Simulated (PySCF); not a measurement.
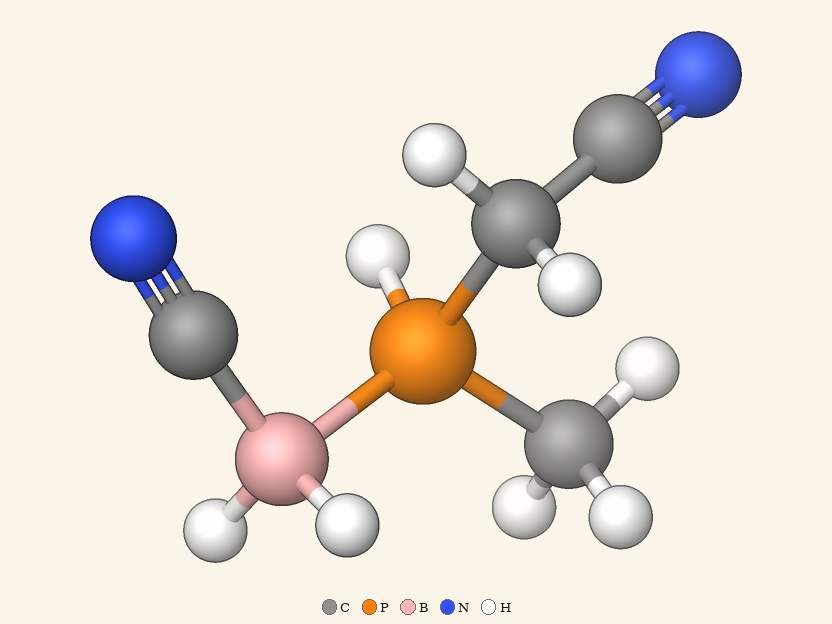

Computed geometry: GFN2-xTB optimisation. No frequency run is at hand to confirm it as a minimum. Level of theory: CAM-B3LYP/def2-SVPD, gas phase (PySCF 2.14.0). Excitations: vertical, linear response.

Computed properties:

The species is C₄H₈BN₂P (`C[P@@H+]([BH2-]C#N)CC#N`).
- dipole moment: 5.14 D
- HOMO energy (Kohn–Sham orbital): −10.15 eV
- LUMO energy (Kohn–Sham orbital): 0.35 eV
- HOMO–LUMO gap: 10.51 eV
- mean static polarisability: 93.1 bohr³
- lowest vertical singlet excitation: 7.16 eV
- its oscillator strength: 0.002
- brightest of the 8 lowest singlets: 8.04 eV
- its oscillator strength: 0.08

The geometry is semi-empirical. Around B, P such bond lengths and angles can be off by a tenth of an ångström or more and by several degrees, and values that hang on the shape move with them.

The TDDFT CAM-B3LYP/def2-SVPD run behind this (16 atoms in its input) took 2.3 min of wall time on one thread of Intel Xeon at 2.5 GHz, with a peak memory of 1.1 GiB. The host was shared, so the time is rough.
